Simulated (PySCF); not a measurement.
# BrClGaH: NMR shifts at several levels of theory, part 2 of 2

PySCF 2.14.0. Atoms count from 0. Earlier steps stand in the parts before.

## Step 7: Nuclear shieldings: BHandHLYP/pcSseg-2

What the job is given:

```
{"job": {"kind": "nmr", "xc": "BHandHLYP", "basis": "pcSseg-2", "pop": false}, "charge": 0, "multiplicity": 1}
Cl    -1.563330    -1.340613     0.004015
Ga    -0.051685     0.167976     0.002815
Br     2.085641    -0.601406    -0.000341
H     -0.412449     1.673223     0.006005
```

With the program's defaults for keys left out, this is: GIAO BHandHLYP/pcSseg-2 NMR shielding, non-relativistic, gas phase.

Log:

```text
coarse grid: 23536 points
cycle   1  E = -4959.8952323757  dE = -1.668e+00  |g| = 1.224e+00  |ddm| = 1.708e+00
cycle   2  E = -4959.8728151593  dE =  2.242e-02  |g| = 1.205e+00  |ddm| = 8.136e-01
cycle   3  E = -4959.9823082948  dE = -1.095e-01  |g| = 2.040e-01  |ddm| = 4.561e-01
cycle   4  E = -4959.9846686612  dE = -2.360e-03  |g| = 4.070e-02  |ddm| = 4.899e-02
cycle   5  E = -4959.9847651897  dE = -9.653e-05  |g| = 4.665e-03  |ddm| = 1.628e-02
cycle   6  E = -4959.9847698750  dE = -4.685e-06  |g| = 1.481e-03  |ddm| = 5.658e-03
final grid: 43488 points
cycle   7  E = -4959.9847590234  dE = -3.691e-07  |g| = 1.365e-03  |ddm| = 2.562e-03
cycle   8  E = -4959.9847590962  dE = -7.278e-08  |g| = 1.425e-03  |ddm| = 1.778e-03
cycle   9  E = -4959.9847593200  dE = -2.238e-07  |g| = 1.008e-04  |ddm| = 7.394e-04
cycle  10  E = -4959.9847593220  dE = -1.981e-09  |g| = 3.646e-05  |ddm| = 8.913e-05
cycle  11  E = -4959.9847593222  dE = -1.737e-10  |g| = 1.396e-05  |ddm| = 2.297e-05
converged SCF energy = -4959.9847593222

GIAO shielding tensors (ppm)
atom      isotropic    diamagn.    paramagn.     s11        s22        s33       span
  0 Cl     843.614    1148.268    -304.654    632.868    923.678    974.296    341.428
  1 Ga    1365.350    2637.617   -1272.267   1261.285   1348.173   1486.592    225.306
  2 Br    2480.309    3124.649    -644.340   2039.016   2580.987   2820.925    781.909
  3 H       25.326      26.593      -1.267     18.164     19.840     37.973     19.809
```

Run time: 13 s. Hardware: 1 thread of Arm Neoverse V2, shared host; peak memory 0.98 GiB.

Key values: δ Cl0 92, Ga1 380, Br2 103, H3 6.12 ppm.

## Step 8: Nuclear shieldings: CAM-B3LYP/pcSseg-2

What the job is given:

```
{"job": {"kind": "nmr", "xc": "CAM-B3LYP", "basis": "pcSseg-2", "pop": false}, "charge": 0, "multiplicity": 1}
Cl    -1.563330    -1.340613     0.004015
Ga    -0.051685     0.167976     0.002815
Br     2.085641    -0.601406    -0.000341
H     -0.412449     1.673223     0.006005
```

Method: GIAO CAM-B3LYP/pcSseg-2 NMR shielding, non-relativistic, gas phase.

Log:

```text
coarse grid: 23536 points
cycle   1  E = -4960.1750472034  dE = -1.641e+00  |g| = 1.494e+00  |ddm| = 1.720e+00
cycle   2  E = -4960.1108312122  dE =  6.422e-02  |g| = 1.635e+00  |ddm| = 9.483e-01
cycle   3  E = -4960.2934622061  dE = -1.826e-01  |g| = 2.664e-01  |ddm| = 5.506e-01
cycle   4  E = -4960.2971360340  dE = -3.674e-03  |g| = 5.740e-02  |ddm| = 5.991e-02
cycle   5  E = -4960.2973165903  dE = -1.806e-04  |g| = 6.040e-03  |ddm| = 2.069e-02
cycle   6  E = -4960.2973236437  dE = -7.053e-06  |g| = 1.919e-03  |ddm| = 7.054e-03
final grid: 43488 points
cycle   7  E = -4960.2972894123  dE = -6.030e-07  |g| = 2.133e-03  |ddm| = 3.529e-03
cycle   8  E = -4960.2972894142  dE = -1.936e-09  |g| = 2.625e-03  |ddm| = 2.541e-03
cycle   9  E = -4960.2972900165  dE = -6.022e-07  |g| = 2.506e-04  |ddm| = 1.082e-03
cycle  10  E = -4960.2972900253  dE = -8.892e-09  |g| = 7.358e-05  |ddm| = 1.599e-04
cycle  11  E = -4960.2972900260  dE = -6.921e-10  |g| = 1.687e-05  |ddm| = 4.802e-05
converged SCF energy = -4960.2972900260

GIAO shielding tensors (ppm)
atom      isotropic    diamagn.    paramagn.     s11        s22        s33       span
  0 Cl     804.886    1148.285    -343.399    570.481    893.029    951.148    380.667
  1 Ga    1272.781    2638.076   -1365.295   1186.441   1245.751   1386.151    199.710
  2 Br    2392.644    3124.388    -731.743   1896.613   2500.912   2780.408    883.796
  3 H       24.924      26.436      -1.512     17.847     19.390     37.536     19.690
```

It took 19 s on 1 thread of Arm Neoverse V2, shared host; peak memory 0.93 GiB.

This run: δ Cl0 130, Ga1 433, Br2 177, H3 6.41 ppm.

## Step 9: Nuclear shieldings: wB97X-D/pcSseg-2

What the job is given:

```
{"job": {"kind": "nmr", "xc": "wB97X-D", "basis": "pcSseg-2", "pop": false}, "charge": 0, "multiplicity": 1}
Cl    -1.563330    -1.340613     0.004015
Ga    -0.051685     0.167976     0.002815
Br     2.085641    -0.601406    -0.000341
H     -0.412449     1.673223     0.006005
```

With the program's defaults for keys left out, this is: GIAO wB97X-D/pcSseg-2 NMR shielding, non-relativistic, gas phase.

Log:

```text
coarse grid: 23536 points
cycle   1  E = -4960.0364158006  dE = -1.672e+00  |g| = 1.426e+00  |ddm| = 1.702e+00
cycle   2  E = -4960.0048000991  dE =  3.162e-02  |g| = 1.479e+00  |ddm| = 9.030e-01
cycle   3  E = -4960.1513346870  dE = -1.465e-01  |g| = 2.496e-01  |ddm| = 4.816e-01
cycle   4  E = -4960.1544716964  dE = -3.137e-03  |g| = 5.162e-02  |ddm| = 5.926e-02
cycle   5  E = -4960.1546646260  dE = -1.929e-04  |g| = 5.324e-03  |ddm| = 2.219e-02
cycle   6  E = -4960.1546739286  dE = -9.303e-06  |g| = 2.121e-03  |ddm| = 8.604e-03
final grid: 43488 points
cycle   7  E = -4960.1545740874  dE = -2.136e-06  |g| = 2.790e-03  |ddm| = 4.495e-03
cycle   8  E = -4960.1545742859  dE = -1.985e-07  |g| = 2.879e-03  |ddm| = 2.456e-03
cycle   9  E = -4960.1545748394  dE = -5.535e-07  |g| = 2.599e-04  |ddm| = 1.013e-03
cycle  10  E = -4960.1545748478  dE = -8.361e-09  |g| = 1.016e-04  |ddm| = 1.560e-04
cycle  11  E = -4960.1545748501  dE = -2.317e-09  |g| = 3.842e-05  |ddm| = 1.053e-04
cycle  12  E = -4960.1545748506  dE = -4.693e-10  |g| = 4.950e-06  |ddm| = 5.317e-05
converged SCF energy = -4960.1545748506

GIAO shielding tensors (ppm)
atom      isotropic    diamagn.    paramagn.     s11        s22        s33       span
  0 Cl     814.233    1148.084    -333.851    584.529    903.027    955.144    370.616
  1 Ga    1287.500    2638.306   -1350.806   1201.645   1261.428   1399.428    197.783
  2 Br    2418.020    3124.333    -706.313   1937.750   2530.768   2785.542    847.792
  3 H       25.000      26.487      -1.487     17.933     19.458     37.610     19.677
```

It took 19 s on 1 thread of Arm Neoverse V2, shared host; peak memory 0.92 GiB.

In short: δ Cl0 122, Ga1 424, Br2 160, H3 6.36 ppm.

## Step 10: Shielding tensors: LC-wPBE/pcSseg-2

What the job is given:

```
{"job": {"kind": "nmr", "xc": "LC-wPBE", "basis": "pcSseg-2", "pop": false}, "charge": 0, "multiplicity": 1}
Cl    -1.563330    -1.340613     0.004015
Ga    -0.051685     0.167976     0.002815
Br     2.085641    -0.601406    -0.000341
H     -0.412449     1.673223     0.006005
```

Level: GIAO LC-wPBE/pcSseg-2 NMR shielding, non-relativistic, gas phase.

Log:

```text
coarse grid: 23536 points
cycle   1  E = -4959.1702249831  dE = -1.685e+00  |g| = 1.594e+00  |ddm| = 1.716e+00
cycle   2  E = -4959.1475941550  dE =  2.263e-02  |g| = 1.627e+00  |ddm| = 8.825e-01
cycle   3  E = -4959.3031851474  dE = -1.556e-01  |g| = 2.612e-01  |ddm| = 4.535e-01
cycle   4  E = -4959.3066957703  dE = -3.511e-03  |g| = 5.602e-02  |ddm| = 6.726e-02
cycle   5  E = -4959.3069099660  dE = -2.142e-04  |g| = 7.949e-03  |ddm| = 2.259e-02
cycle   6  E = -4959.3069315343  dE = -2.157e-05  |g| = 3.925e-03  |ddm| = 1.226e-02
cycle   7  E = -4959.3069353775  dE = -3.843e-06  |g| = 7.892e-04  |ddm| = 4.241e-03
final grid: 43488 points
cycle   8  E = -4959.3068292918  dE = -3.700e-07  |g| = 3.450e-04  |ddm| = 1.385e-03
cycle   9  E = -4959.3068293326  dE = -4.081e-08  |g| = 2.414e-04  |ddm| = 4.715e-04
cycle  10  E = -4959.3068293424  dE = -9.767e-09  |g| = 7.550e-05  |ddm| = 1.513e-04
cycle  11  E = -4959.3068293449  dE = -2.499e-09  |g| = 5.171e-05  |ddm| = 1.046e-04
cycle  12  E = -4959.3068293456  dE = -6.994e-10  |g| = 1.047e-05  |ddm| = 6.974e-05
converged SCF energy = -4959.3068293456

GIAO shielding tensors (ppm)
atom      isotropic    diamagn.    paramagn.     s11        s22        s33       span
  0 Cl     857.970    1147.844    -289.874    647.568    946.993    979.348    331.780
  1 Ga    1291.166    2638.037   -1346.871   1198.292   1260.237   1414.969    216.677
  2 Br    2499.630    3123.473    -623.843   2053.174   2614.504   2831.212    778.039
  3 H       25.189      26.545      -1.356     18.123     19.640     37.803     19.680
```

Wall time 21 s (1 thread of Arm Neoverse V2, shared host); peak memory 0.92 GiB.

This run: δ Cl0 87, Ga1 420, Br2 93, H3 6.13 ppm.

## Step 11: NMR shieldings: PBE0/6-31G

What the job is given:

```
{"job": {"kind": "nmr", "xc": "PBE0", "basis": "6-31G", "pop": true}, "charge": 0, "multiplicity": 1}
Cl    -1.563330    -1.340613     0.004015
Ga    -0.051685     0.167976     0.002815
Br     2.085641    -0.601406    -0.000341
H     -0.412449     1.673223     0.006005
```

Method: GIAO PBE0/6-31G NMR shielding, non-relativistic, gas phase.

Log:

```text
coarse grid: 23536 points
cycle   1  E = -4958.3995278547  dE = -1.370e+00  |g| = 3.684e-01  |ddm| = 2.154e+00
cycle   2  E = -4958.3805552826  dE =  1.897e-02  |g| = 4.753e-01  |ddm| = 1.506e+00
cycle   3  E = -4958.4490111575  dE = -6.846e-02  |g| = 3.521e-02  |ddm| = 7.816e-01
cycle   4  E = -4958.4491461410  dE = -1.350e-04  |g| = 8.572e-03  |ddm| = 3.038e-02
cycle   5  E = -4958.4491549460  dE = -8.805e-06  |g| = 1.947e-03  |ddm| = 1.121e-02
final grid: 43488 points
cycle   6  E = -4958.4491085093  dE = -3.055e-07  |g| = 1.984e-03  |ddm| = 6.419e-03
cycle   7  E = -4958.4491083618  dE =  1.475e-07  |g| = 2.214e-03  |ddm| = 5.948e-03
cycle   8  E = -4958.4491094644  dE = -1.103e-06  |g| = 1.090e-04  |ddm| = 3.064e-03
cycle   9  E = -4958.4491094688  dE = -4.323e-09  |g| = 2.707e-05  |ddm| = 2.167e-04
cycle  10  E = -4958.4491094690  dE = -2.019e-10  |g| = 9.820e-07  |ddm| = 3.935e-05
converged SCF energy = -4958.4491094690

GIAO shielding tensors (ppm)
atom      isotropic    diamagn.    paramagn.     s11        s22        s33       span
  0 Cl     796.785    1147.718    -350.933    533.880    922.942    933.532    399.651
  1 Ga    1683.178    2635.856    -952.678   1613.057   1652.418   1784.058    171.001
  2 Br    2457.656    3121.231    -663.575   1968.081   2654.803   2750.084    782.003
  3 H       25.517      27.529      -2.012     19.242     19.289     38.022     18.780
```

Wall time 4.7 s (1 thread of Arm Neoverse V2, shared host); peak memory 0.4 GiB.

In short: δ Cl0 134, Ga1 359, Br2 127, H3 7.09 ppm.

## Step 12: Run by run: NMR shifts

Shifts (ppm), with basis size and wall time:

```csv
run,H3,Cl0,Ga1,Br2,functions,time
PBE0/pcSseg-2,6.43,132,408,184,183,13 s
mPW1PW91/pcSseg-2,6.43,130,406,180,183,13 s
WP04/pcSseg-2,5.85,97,337,104,183,13 s
B97-2/pcSseg-2,6.37,124,393,169,183,13 s
BHandHLYP/pcSseg-2,6.12,92,380,103,183,13 s
CAM-B3LYP/pcSseg-2,6.41,130,433,177,183,19 s
wB97X-D/pcSseg-2,6.36,122,424,160,183,19 s
LC-wPBE/pcSseg-2,6.13,87,420,93,183,21 s
PBE0/6-31G,7.09,134,359,127,69,4.7 s
```

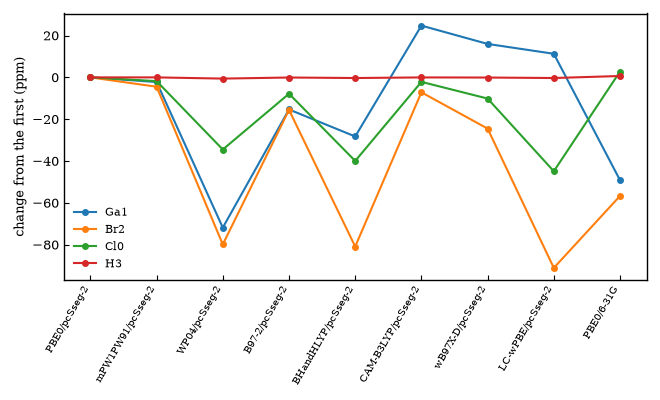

How the tabulated atoms move from run to run.

## Step 13: Outcome

What follows sums up all 2 parts.

| quantity | value |
| --- | --- |
| point group | Cs |
| rotational constants (main isotopes) | 8.55, 1.37, 1.18 GHz |
| ¹H shifts against TMS (PBE0/pcSseg-2) | 6.43 ppm |
| ³⁵Cl shifts against HCl (PBE0/pcSseg-2) | 132 ppm |
| ⁷¹Ga shifts against GaH4- (PBE0/pcSseg-2) | 408 ppm |
| ⁷⁹Br shifts against HBr (PBE0/pcSseg-2) | 184 ppm |
| range of the shift of Ga1 | 337 to 433 ppm |

Single values in the summary come from the first sound run of each kind (PBE0/pcSseg-2), which need not be the best level. The start of the PBE0/def2-SVP relaxation was shaken at random by about 0.01 Å, so part of the energy gained, and of the first lengths quoted, undoes that. The optimisation took 6 steps and gained 0.069 eV; among the close pairs (by a distance rule), Cl0–Ga1 changed most, from 2.072 to 2.136 Å. At PBE0/pcSseg-2: Shielding is most anisotropic at Br2 (span 842 ppm, paramagnetic term -716 ppm). Across the 9 runs the shift of Ga1 moves most, between 337 (WP04/pcSseg-2) and 433 ppm (CAM-B3LYP/pcSseg-2). Part of that comes from the computed reference. Spin-orbit coupling is left out, which matters for shieldings and couplings at and beside the heavy atoms.
